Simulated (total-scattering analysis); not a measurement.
# G(r) of liquid Zr

The sample is liquid Zr at 1600 K, 600 atoms in a periodic box. The method: classical molecular dynamics, EAM Zr potential (Mendelev and Ackland, Philos. Mag. Lett. 87, 349 (2007)). The density is 6.12 g/cm³. All curves are averages over 8.0 ps. How it was made: 600 atoms placed at random at 6.06 g/cm³, melted at 2870 K for 8 ps, cooled at 100 K/ps. This is an undercooled liquid, since Zr melts at about 2128 K.

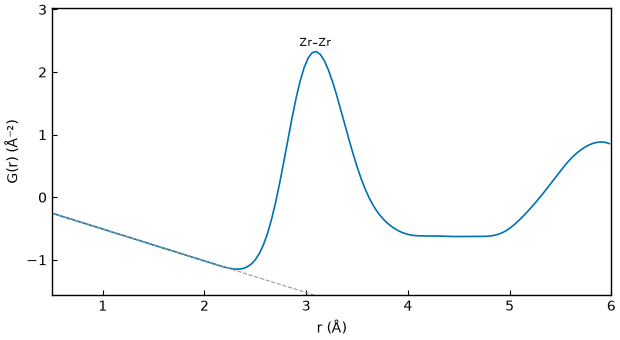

The first peak marks the nearest neighbours, whose g(r) is highest at 3.08 Å; up to the first minimum of g(r), at 4.08 Å, there are 11.6 of them. g(r) is still 0.7 there, so the count depends on where the shell is taken to end. The dashed line is −4πρ₀r, with 0.0404 atoms per Å³; G(r) runs along it at small r, where there are no pairs. The curve includes the broadening of a measurement up to Q = 18 Å⁻¹ with a Lorch window.

Unless a measurement is named, the values are calculated.

Run time: 48 s on 1 thread of Arm Neoverse V1, shared host (LAMMPS, dynamics of 37434 steps in all, Zr, 600 atoms).
